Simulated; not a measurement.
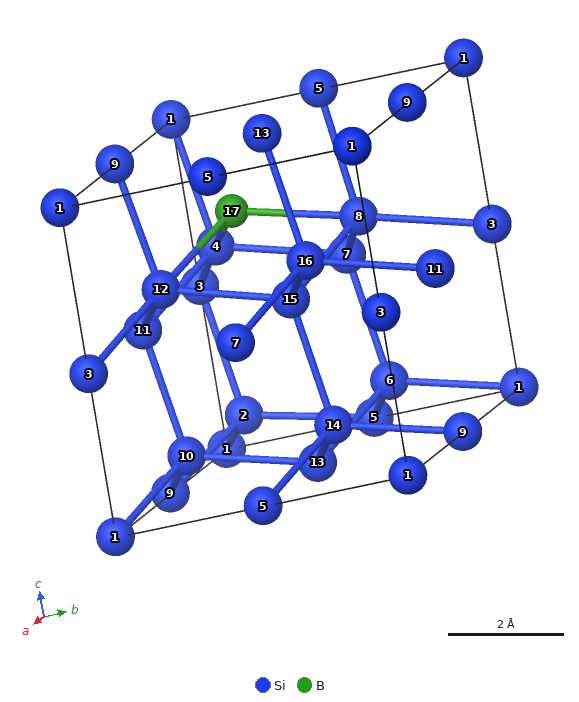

*The starting structure (ball-and-stick view of the cell of the calculation, seen slightly off an axis; atoms are numbered from 1 in the order of the input). An atom can appear more than once, as a periodic image.*

## Molecular dynamics, with input and output: Si16B (part 1 of 2)

- system: Si16B (defect cell, 17 atoms in the cell)
- method: DFT PBEsol, scalar-relativistic, plane waves, PAW, PAW set soft_1, spin-polarised

It belongs to a series of runs on one base structure; here: dynamics from the start. Figures and captions count atoms from 1; the log counts them from 0 in places.

## The program's output
```
Warning: md: disabling space-group detection — thermal motion breaks the input geometry's symmetry, so no spatial operation reduces the k-mesh or symmetrises the density; time reversal is kept, so that k and −k are solved as one point where they differ and the mesh holds both, and exact exchange and, on two spinor components, a DFT+U term hold to it where the run has them: on two components no moment then forms, and a state that bears one, which a typed moment (crystal.atoms[].spin; refused beside efield: under a hybrid functional) reaches, can lie lower, under hf by electronvolts; crystal.symmetry.detect: false (a key that needs symmetry detection or time reversal refuses this as the deck is read) with time_reversal: false beside it drops time reversal too
Warning: [file] the record states the generating functional pbe (its physics header spells it `PBE`), which answers neither for hamiltonian.xc's functional nor for the pbesol family's — results may be inconsistent (PPs are generated against a specific XC)
Warning: [file] the record states the generating functional pbe (its physics header spells it `PBE`), which answers neither for hamiltonian.xc's functional nor for the pbesol family's — results may be inconsistent (PPs are generated against a specific XC)
Engine: dft, aarch64-unknown-linux-gnu
Pseudopotentials: kind: paw
Pseudopotential: Si, paw, valence charge 4, recommended cutoff 420 eV (normal), [file]
Pseudopotential: B, paw, valence charge 3, recommended cutoff 420 eV (normal), [file]
Functional definition: PBEsol
  exchange = pbesol_x
  correlation = pbesol_c
Crystal: 17 atoms, lattice volume = 320.206 Å³
Basis set: ecut = 420 eV, 6231 PW (Γ), exchange–correlation on 108×108×108 points (8 copies of the dense FFT grid, shifted against one another)
Bands: 51, of which v1, the nominal top of the filled ones, is band 34 counted from 1 (33 counted from 0)
Symmetry: 1 space group operations
k-points: 8
Non-local potential: Si, projectors of the file, l = 0: 2, l = 1: 2, l = 2: 1
Non-local potential: B, projectors of the file, l = 0: 2, l = 1: 2, l = 2: 1
PAW form: soft (Blöchl's): semilocal exchange-correlation on the pseudo side does not see the compensation charge
PAW frozen core: Si, regenerated for the run's functional, and the local potential with it (the file was generated under x = pbe(κ = 0.804, μ = 0.2195149727645171), c = pbe(β = 0.06672455060314922))
PAW frozen core: B, regenerated for the run's functional, and the local potential with it (the file was generated under x = pbe(κ = 0.804, μ = 0.2195149727645171), c = pbe(β = 0.06672455060314922))
PAW one-centre angular grid: Si, 110 points (default); XC on 64 Gauss nodes
PAW one-centre angular grid: B, 110 points (default); XC on 64 Gauss nodes
Initial density: superposition of atomic densities (chi_scale 0.1, normalization cell, long waves kept (reshape's long-wave potential 0.02 eV rms))
Initial wavefunctions: pseudopotential atomic-orbital guess
Functional: x = pbesol(κ = 0.804, μ = 0.12345679012345678), c = pbesol(β = 0.046)
SCF iter   1: F=—  HF=-10093.719924 eV  |F-HF|=—  |Δ(HF+E_count)|=         —  Δρ=2.26e-2 (↑2.26e-2 ↓2.26e-2)  dr2=6.43e0  dr2_m=0.00e0  M=0.000 μB ∫|m|=0.000 μB  β_m=0.30  ethr=3.10e-3  ⟨swp⟩=9.2  Hψ=2329  notcnv=0  defer=11
preconditioner: auto → Resta (q_TF=auto, 2.102 Å⁻¹)  ε∞=5.4  [insulator: Δε(μ)=0.451 eV  Ē_g=8.056 eV  σ=0.020 eV  W_gap=1.00  n_scr=58 (ndim 8)  ℏωp=17.0 eV  f_vac=0.000  D(μ)=0.00/eV (n_scr^D=0)  ε∞_Penn≈5.4]
spin=Collinear: Resta preconditioning applied to the charge; magnetization (m = ρ↑ − ρ↓) channel mixes plain (no charge-response kernel on spin).
SCF iter   2: F=—  HF=-10092.865647 eV  |F-HF|=—  |Δ(HF+E_count)|=   8.54e-1  Δρ=1.67e-2 (↑1.67e-2 ↓1.67e-2)  dr2=3.49e0  dr2_m=0.00e0  M=0.000 μB ∫|m|=0.000 μB  β_m=0.65  ethr=3.10e-3  ⟨swp⟩=1.0  Hψ=472  notcnv=0  defer=13
SCF iter   3: F=—  HF=-10082.239461 eV  |F-HF|=—  |Δ(HF+E_count)|=    1.06e1  Δρ=1.96e-2 (↑1.76e-2 ↓1.96e-2)  dr2=4.70e-1  dr2_m=9.42e-1  M=9.890 μB ∫|m|=9.890 μB  ethr=3.10e-3  ⟨swp⟩=3.0  Hψ=662  notcnv=0  defer=13
Mixer restart at iter 3: flushing history
SCF iter   4: F=—  HF=-10090.455578 eV  |F-HF|=—  |Δ(HF+E_count)|=         —  Δρ=1.52e-2 (↑1.48e-2 ↓1.52e-2)  dr2=4.76e-2  dr2_m=6.52e-1  M=1.446 μB ∫|m|=1.453 μB  β_m=0.65  ethr=7.02e-4  ⟨swp⟩=4.4  Hψ=1707  notcnv=0  defer=161
SCF iter   5: F=—  HF=-10091.545384 eV  |F-HF|=—  |Δ(HF+E_count)|=    1.09e0  Δρ=6.92e-3 (↑6.86e-3 ↓6.92e-3)  dr2=1.67e-2  dr2_m=1.37e-1  M=0.665 μB ∫|m|=0.732 μB  β_m=0.82  ethr=7.11e-5  ⟨swp⟩=3.2  Hψ=1605  notcnv=0  defer=165
SCF iter   6: F=—  HF=-10091.880773 eV  |F-HF|=—  |Δ(HF+E_count)|=   3.35e-1  Δρ=2.39e-3 (↑9.30e-4 ↓2.39e-3)  dr2=9.16e-2  dr2_m=3.51e-3  M=0.001 μB ∫|m|=0.145 μB  β_m=0.72  ethr=2.49e-5  ⟨swp⟩=3.5  Hψ=1521  notcnv=0  defer=165
Mixer restart at iter 6: flushing history
SCF iter   7: F=—  HF=-10091.873826 eV  |F-HF|=—  |Δ(HF+E_count)|=         —  Δρ=5.45e-4 (↑5.45e-4 ↓5.45e-4)  dr2=1.15e-2  dr2_m=0.00e0  M=0.000 μB ∫|m|=0.000 μB  β_m=0.72  ethr=2.49e-5  ⟨swp⟩=6.4  Hψ=1235  notcnv=0  defer=81
SCF iter   8: F=—  HF=-10091.871594 eV  |F-HF|=—  |Δ(HF+E_count)|=   2.23e-3  Δρ=2.26e-4 (↑2.26e-4 ↓2.26e-4)  dr2=1.65e-3  dr2_m=0.00e0  M=0.000 μB ∫|m|=0.000 μB  β_m=0.74  ethr=1.72e-5  ⟨swp⟩=2.9  Hψ=706  notcnv=0  defer=81
SCF iter   9: F=—  HF=-10091.871480 eV  |F-HF|=—  |Δ(HF+E_count)|=   1.14e-4  Δρ=1.08e-4 (↑1.08e-4 ↓1.08e-4)  dr2=3.32e-4  dr2_m=0.00e0  M=0.000 μB ∫|m|=0.000 μB  β_m=0.81  ethr=2.47e-6  ⟨swp⟩=2.0  Hψ=510  notcnv=0  defer=81
SCF iter  10: F=—  HF=-10091.871494 eV  |F-HF|=—  |Δ(HF+E_count)|=   1.47e-5  Δρ=2.82e-5 (↑2.82e-5 ↓2.82e-5)  dr2=2.31e-5  dr2_m=0.00e0  M=0.000 μB ∫|m|=0.000 μB  β_m=0.88  ethr=4.95e-7  ⟨swp⟩=2.0  Hψ=492  notcnv=0  defer=81
SCF iter  11: F=—  HF=-10091.871477 eV  |F-HF|=—  |Δ(HF+E_count)|=   1.74e-5  Δρ=5.86e-6 (↑5.86e-6 ↓5.86e-6)  dr2=5.32e-7  dr2_m=0.00e0  M=0.000 μB ∫|m|=0.000 μB  β_m=0.93  ethr=3.44e-8  ⟨swp⟩=2.4  Hψ=552  notcnv=0  defer=81
SCF iter  12: F=-10091.871477 eV  HF=-10091.871477 eV  |F-HF|=1.10e-8  |Δ(HF+E_count)|=   3.54e-7  Δρ=1.08e-6 (↑1.08e-6 ↓1.08e-6)  dr2=1.63e-8  dr2_m=0.00e0  M=0.000 μB ∫|m|=0.000 μB  ethr=1.49e-10  ⟨swp⟩=3.1  Hψ=1464  notcnv=0
SCF 1 converged in 12 iterations: F = -10091.871477 eV  dr2 = 1.63e-8
  greatest PAW one-centre occupation: 0.645 electrons in one spin orbital (limit 2), on the Si atom at site 2 (counted from 0), in its partial waves of l = 0
md step     0: t =     0.00 fs  T =  3000.0 K  F+E_penalty+E_count = -10091.87147735 eV  E_kin = 6.204480 eV  conserved = -10085.66699740 eV  (12 SCF iters)
Initial density: handed on by an earlier stage of this run
Initial wavefunctions: those handed on with the density
iter 1 solved again at ethr=1.47e-5 eV; its pass at ethr=3.10e-3 eV (dr2=9.88e-3 eV) is discarded
SCF iter   1: F=—  HF=-10091.841527 eV  |F-HF|=—  |Δ(HF+E_count)|=         —  Δρ=7.85e-4 (↑7.85e-4 ↓7.85e-4)  dr2=1.32e-2  dr2_m=0.00e0  M=0.000 μB ∫|m|=0.000 μB  β_m=0.30  ethr=1.47e-5  ⟨swp⟩=8.1  Hψ=2122  notcnv=0  defer=11
eigensolver tolerance schedule calibrated: the retry pair's looser diagonalisation under-reported the residual by θ = 0.25 (0.11/decade); ethr = c·dr2/N_el runs at the constant in force after the calibration composes with the one it found (an armed cap, an earlier calibration), c = 8.7e-2
preconditioner: auto → Resta (q_TF=auto, 2.102 Å⁻¹)  ε∞=5.6  [insulator: Δε(μ)=0.251 eV  Ē_g=7.900 eV  σ=0.020 eV  W_gap=1.00  n_scr=58 (ndim 8)  ℏωp=17.0 eV  f_vac=0.000  D(μ)=0.09/eV (n_scr^D=0)  ε∞_Penn≈5.6]
spin=Collinear: Resta preconditioning applied to the charge; magnetization (m = ρ↑ − ρ↓) channel mixes plain (no charge-response kernel on spin).
SCF iter   2: F=—  HF=-10091.839553 eV  |F-HF|=—  |Δ(HF+E_count)|=   1.97e-3  Δρ=5.38e-4 (↑5.38e-4 ↓5.38e-4)  dr2=4.90e-3  dr2_m=0.00e0  M=0.000 μB ∫|m|=0.000 μB  β_m=0.55  ethr=1.47e-5  ⟨swp⟩=2.4  Hψ=443  notcnv=0  defer=8
SCF iter   3: F=—  HF=-10091.838428 eV  |F-HF|=—  |Δ(HF+E_count)|=   1.13e-3  Δρ=1.03e-4 (↑1.03e-4 ↓1.03e-4)  dr2=1.21e-4  dr2_m=0.00e0  M=0.000 μB ∫|m|=0.000 μB  β_m=0.65  ethr=6.37e-6  ⟨swp⟩=2.6  Hψ=563  notcnv=0  defer=7
SCF iter   4: F=—  HF=-10091.838414 eV  |F-HF|=—  |Δ(HF+E_count)|=   1.33e-5  Δρ=3.03e-5 (↑3.03e-5 ↓3.03e-5)  dr2=1.25e-5  dr2_m=0.00e0  M=0.000 μB ∫|m|=0.000 μB  β_m=0.75  ethr=1.58e-7  ⟨swp⟩=2.5  Hψ=652  notcnv=0  defer=7
SCF iter   5: F=—  HF=-10091.838390 eV  |F-HF|=—  |Δ(HF+E_count)|=   2.41e-5  Δρ=5.65e-6 (↑5.65e-6 ↓5.65e-6)  dr2=7.18e-7  dr2_m=0.00e0  M=0.000 μB ∫|m|=0.000 μB  β_m=0.84  ethr=1.62e-8  ⟨swp⟩=2.4  Hψ=602  notcnv=0  defer=7
SCF iter   6: F=-10091.838390 eV  HF=-10091.838390 eV  |F-HF|=6.95e-9  |Δ(HF+E_count)|=   1.30e-7  Δρ=1.72e-6 (↑1.72e-6 ↓1.72e-6)  dr2=6.56e-8  dr2_m=0.00e0  M=0.000 μB ∫|m|=0.000 μB  ethr=1.30e-10  ⟨swp⟩=4.4  Hψ=1220  notcnv=0
SCF 2 converged in 6 iterations: F = -10091.838390 eV  dr2 = 6.56e-8
md step     1: t =     1.00 fs  T =  2984.1 K  F+E_penalty+E_count = -10091.83839042 eV  E_kin = 6.171521 eV  conserved = -10085.66686969 eV  (6 SCF iters)
[... from here on the SCF iterations and repeated set-up lines of each step are left out, up to the last step ...]
md step     2: t =     2.00 fs  T =  2937.7 K  F+E_penalty+E_count = -10091.74234125 eV  E_kin = 6.075733 eV  conserved = -10085.66660850 eV  (6 SCF iters)
md step     3: t =     3.00 fs  T =  2862.9 K  F+E_penalty+E_count = -10091.58715801 eV  E_kin = 5.920937 eV  conserved = -10085.66622083 eV  (6 SCF iters)
md step     4: t =     4.00 fs  T =  2762.3 K  F+E_penalty+E_count = -10091.37854225 eV  E_kin = 5.712813 eV  conserved = -10085.66572965 eV  (6 SCF iters)
md step     5: t =     5.00 fs  T =  2639.3 K  F+E_penalty+E_count = -10091.12371758 eV  E_kin = 5.458530 eV  conserved = -10085.66518786 eV  (6 SCF iters)
md step     6: t =     6.00 fs  T =  2497.9 K  F+E_penalty+E_count = -10090.83076900 eV  E_kin = 5.166114 eV  conserved = -10085.66465473 eV  (6 SCF iters)
md step     7: t =     7.00 fs  T =  2342.1 K  F+E_penalty+E_count = -10090.50798699 eV  E_kin = 4.843861 eV  conserved = -10085.66412572 eV  (6 SCF iters)
md step     8: t =     8.00 fs  T =  2176.0 K  F+E_penalty+E_count = -10090.16384489 eV  E_kin = 4.500286 eV  conserved = -10085.66355871 eV  (6 SCF iters)
md step     9: t =     9.00 fs  T =  2003.9 K  F+E_penalty+E_count = -10089.80734974 eV  E_kin = 4.144401 eV  conserved = -10085.66294837 eV  (6 SCF iters)
md step    10: t =    10.00 fs  T =  1830.5 K  F+E_penalty+E_count = -10089.44804141 eV  E_kin = 3.785718 eV  conserved = -10085.66232346 eV  (6 SCF iters)
md step    11: t =    11.00 fs  T =  1660.3 K  F+E_penalty+E_count = -10089.09557577 eV  E_kin = 3.433854 eV  conserved = -10085.66172132 eV  (6 SCF iters)
md step    12: t =    12.00 fs  T =  1498.0 K  F+E_penalty+E_count = -10088.75921233 eV  E_kin = 3.098040 eV  conserved = -10085.66117228 eV  (6 SCF iters)
md step    13: t =    13.00 fs  T =  1347.4 K  F+E_penalty+E_count = -10088.44738177 eV  E_kin = 2.786683 eV  conserved = -10085.66069913 eV  (6 SCF iters)
md step    14: t =    14.00 fs  T =  1212.2 K  F+E_penalty+E_count = -10088.16736073 eV  E_kin = 2.507043 eV  conserved = -10085.66031806 eV  (6 SCF iters)
md step    15: t =    15.00 fs  T =  1095.2 K  F+E_penalty+E_count = -10087.92502538 eV  E_kin = 2.264987 eV  conserved = -10085.66003860 eV  (6 SCF iters)
md step    16: t =    16.00 fs  T =   998.4 K  F+E_penalty+E_count = -10087.72467064 eV  E_kin = 2.064802 eV  conserved = -10085.65986830 eV  (6 SCF iters)
md step    17: t =    17.00 fs  T =   923.1 K  F+E_penalty+E_count = -10087.56890934 eV  E_kin = 1.909103 eV  conserved = -10085.65980631 eV  (6 SCF iters)
md step    18: t =    18.00 fs  T =   869.8 K  F+E_penalty+E_count = -10087.45869184 eV  E_kin = 1.798851 eV  conserved = -10085.65984119 eV  (5 SCF iters)
md step    19: t =    19.00 fs  T =   838.2 K  F+E_penalty+E_count = -10087.39346778 eV  E_kin = 1.733513 eV  conserved = -10085.65995470 eV  (6 SCF iters)
md step    20: t =    20.00 fs  T =   827.5 K  F+E_penalty+E_count = -10087.37144905 eV  E_kin = 1.711322 eV  conserved = -10085.66012704 eV  (6 SCF iters)
md step    21: t =    21.00 fs  T =   836.3 K  F+E_penalty+E_count = -10087.38989970 eV  E_kin = 1.729559 eV  conserved = -10085.66034023 eV  (6 SCF iters)
md step    22: t =    22.00 fs  T =   863.0 K  F+E_penalty+E_count = -10087.44540438 eV  E_kin = 1.784825 eV  conserved = -10085.66057980 eV  (6 SCF iters)
md step    23: t =    23.00 fs  T =   905.8 K  F+E_penalty+E_count = -10087.53410187 eV  E_kin = 1.873268 eV  conserved = -10085.66083401 eV  (6 SCF iters)
md step    24: t =    24.00 fs  T =   962.6 K  F+E_penalty+E_count = -10087.65187516 eV  E_kin = 1.990781 eV  conserved = -10085.66109446 eV  (6 SCF iters)
md step    25: t =    25.00 fs  T =  1031.4 K  F+E_penalty+E_count = -10087.79448810 eV  E_kin = 2.133132 eV  conserved = -10085.66135655 eV  (6 SCF iters)
md step    26: t =    26.00 fs  T =  1110.2 K  F+E_penalty+E_count = -10087.95767213 eV  E_kin = 2.296056 eV  conserved = -10085.66161643 eV  (6 SCF iters)
md step    27: t =    27.00 fs  T =  1196.9 K  F+E_penalty+E_count = -10088.13719374 eV  E_kin = 2.475326 eV  conserved = -10085.66186824 eV  (6 SCF iters)
md step    28: t =    28.00 fs  T =  1289.5 K  F+E_penalty+E_count = -10088.32893720 eV  E_kin = 2.666832 eV  conserved = -10085.66210550 eV  (6 SCF iters)
md step    29: t =    29.00 fs  T =  1386.1 K  F+E_penalty+E_count = -10088.52899371 eV  E_kin = 2.866669 eV  conserved = -10085.66232505 eV  (6 SCF iters)
md step    30: t =    30.00 fs  T =  1485.0 K  F+E_penalty+E_count = -10088.73371104 eV  E_kin = 3.071183 eV  conserved = -10085.66252801 eV  (6 SCF iters)
md step    31: t =    31.00 fs  T =  1584.5 K  F+E_penalty+E_count = -10088.93968954 eV  E_kin = 3.276972 eV  conserved = -10085.66271715 eV  (6 SCF iters)
md step    32: t =    32.00 fs  T =  1683.1 K  F+E_penalty+E_count = -10089.14374894 eV  E_kin = 3.480853 eV  conserved = -10085.66289553 eV  (6 SCF iters)
md step    33: t =    33.00 fs  T =  1779.3 K  F+E_penalty+E_count = -10089.34289027 eV  E_kin = 3.679825 eV  conserved = -10085.66306515 eV  (6 SCF iters)
md step    34: t =    34.00 fs  T =  1871.7 K  F+E_penalty+E_count = -10089.53426717 eV  E_kin = 3.871040 eV  conserved = -10085.66322672 eV  (6 SCF iters)
md step    35: t =    35.00 fs  T =  1959.1 K  F+E_penalty+E_count = -10089.71517115 eV  E_kin = 4.051790 eV  conserved = -10085.66338124 eV  (6 SCF iters)
md step    36: t =    36.00 fs  T =  2040.2 K  F+E_penalty+E_count = -10089.88301179 eV  E_kin = 4.219480 eV  conserved = -10085.66353187 eV  (6 SCF iters)
md step    37: t =    37.00 fs  T =  2113.8 K  F+E_penalty+E_count = -10090.03528162 eV  E_kin = 4.371601 eV  conserved = -10085.66368014 eV  (6 SCF iters)
md step    38: t =    38.00 fs  T =  2178.6 K  F+E_penalty+E_count = -10090.16953857 eV  E_kin = 4.505708 eV  conserved = -10085.66383080 eV  (6 SCF iters)
md step    39: t =    39.00 fs  T =  2233.6 K  F+E_penalty+E_count = -10090.28335638 eV  E_kin = 4.619360 eV  conserved = -10085.66399625 eV  (6 SCF iters)
md step    40: t =    40.00 fs  T =  2277.4 K  F+E_penalty+E_count = -10090.37419813 eV  E_kin = 4.710013 eV  conserved = -10085.66418476 eV  (6 SCF iters)
md step    41: t =    41.00 fs  T =  2308.8 K  F+E_penalty+E_count = -10090.43934818 eV  E_kin = 4.774964 eV  conserved = -10085.66438462 eV  (6 SCF iters)
md step    42: t =    42.00 fs  T =  2326.5 K  F+E_penalty+E_count = -10090.47607195 eV  E_kin = 4.811506 eV  conserved = -10085.66456595 eV  (6 SCF iters)
md step    43: t =    43.00 fs  T =  2329.2 K  F+E_penalty+E_count = -10090.48196026 eV  E_kin = 4.817254 eV  conserved = -10085.66470656 eV  (6 SCF iters)
md step    44: t =    44.00 fs  T =  2316.3 K  F+E_penalty+E_count = -10090.45523229 eV  E_kin = 4.790441 eV  conserved = -10085.66479125 eV  (6 SCF iters)
md step    45: t =    45.00 fs  T =  2287.1 K  F+E_penalty+E_count = -10090.39497342 eV  E_kin = 4.730166 eV  conserved = -10085.66480782 eV  (6 SCF iters)
md step    46: t =    46.00 fs  T =  2241.9 K  F+E_penalty+E_count = -10090.30130397 eV  E_kin = 4.636551 eV  conserved = -10085.66475308 eV  (6 SCF iters)
md step    47: t =    47.00 fs  T =  2181.1 K  F+E_penalty+E_count = -10090.17542847 eV  E_kin = 4.510801 eV  conserved = -10085.66462709 eV  (6 SCF iters)
md step    48: t =    48.00 fs  T =  2105.8 K  F+E_penalty+E_count = -10090.01964444 eV  E_kin = 4.355216 eV  conserved = -10085.66442823 eV  (6 SCF iters)
md step    49: t =    49.00 fs  T =  2017.8 K  F+E_penalty+E_count = -10089.83735450 eV  E_kin = 4.173201 eV  conserved = -10085.66415361 eV  (6 SCF iters)
md step    50: t =    50.00 fs  T =  1919.2 K  F+E_penalty+E_count = -10089.63309559 eV  E_kin = 3.969299 eV  conserved = -10085.66379688 eV  (6 SCF iters)
md step    51: t =    51.00 fs  T =  1812.8 K  F+E_penalty+E_count = -10089.41257893 eV  E_kin = 3.749226 eV  conserved = -10085.66335297 eV  (6 SCF iters)
md step    52: t =    52.00 fs  T =  1701.9 K  F+E_penalty+E_count = -10089.18268177 eV  E_kin = 3.519851 eV  conserved = -10085.66283082 eV  (6 SCF iters)
md step    53: t =    53.00 fs  T =  1590.2 K  F+E_penalty+E_count = -10088.95117629 eV  E_kin = 3.288849 eV  conserved = -10085.66232734 eV  (7 SCF iters)
md step    54: t =    54.00 fs  T =  1481.3 K  F+E_penalty+E_count = -10088.72554028 eV  E_kin = 3.063570 eV  conserved = -10085.66197044 eV  (7 SCF iters)
md step    55: t =    55.00 fs  T =  1378.1 K  F+E_penalty+E_count = -10088.51178867 eV  E_kin = 2.850117 eV  conserved = -10085.66167120 eV  (6 SCF iters)
md step    56: t =    56.00 fs  T =  1283.2 K  F+E_penalty+E_count = -10088.31515103 eV  E_kin = 2.653781 eV  conserved = -10085.66136962 eV  (6 SCF iters)
md step    57: t =    57.00 fs  T =  1198.9 K  F+E_penalty+E_count = -10088.14066357 eV  E_kin = 2.479576 eV  conserved = -10085.66108801 eV  (6 SCF iters)
md step    58: t =    58.00 fs  T =  1127.6 K  F+E_penalty+E_count = -10087.99287347 eV  E_kin = 2.332014 eV  conserved = -10085.66085986 eV  (6 SCF iters)
md step    59: t =    59.00 fs  T =  1070.8 K  F+E_penalty+E_count = -10087.87539358 eV  E_kin = 2.214687 eV  conserved = -10085.66070632 eV  (6 SCF iters)
```

Run time: the PBEsol dynamics run behind this (17 atoms in its input) took 20 min of wall time on one thread of Arm Neoverse V1, with a peak memory of 0.63 GiB. Launch command: `dft run input.yaml --threads 1 --pin off --max-ram 3072MiB --backend cpu --events-out ev --progress --plain --runs-dir out`. The host was shared with other jobs. The program was a development build.
